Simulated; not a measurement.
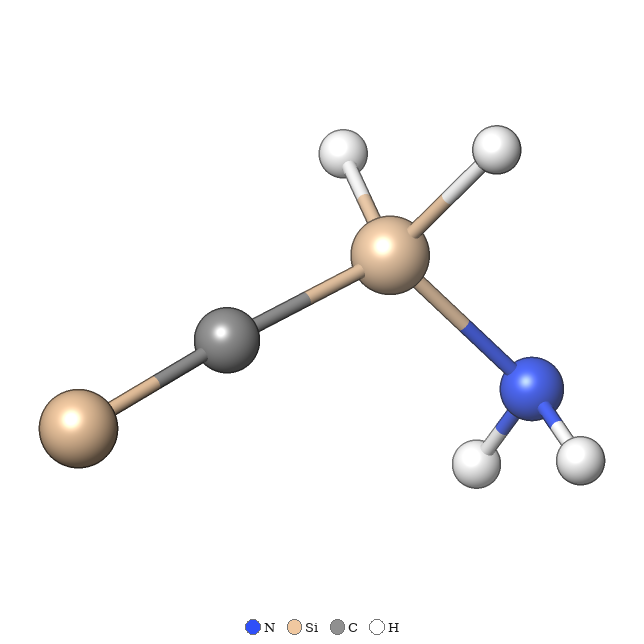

Figure made from data computed with an electronic-structure code.

Ball-and-stick drawing of a structure. Every bond is drawn as one stick, whatever its order.

Charge −1, singlet.

Description:

It has 8 atoms: 1 carbon, 4 hydrogen, 1 nitrogen and 2 silicon (CH₄NSi₂⁻). The point group is Cs. Coordination: 1 N trigonal pyramidal; 1 Si tetrahedral; 1 C linear.

Run time: the run behind this (8 atoms in its input) took 20 s of wall time on 2 threads of Arm Neoverse V2. The host was shared with other jobs. The program was a development build.
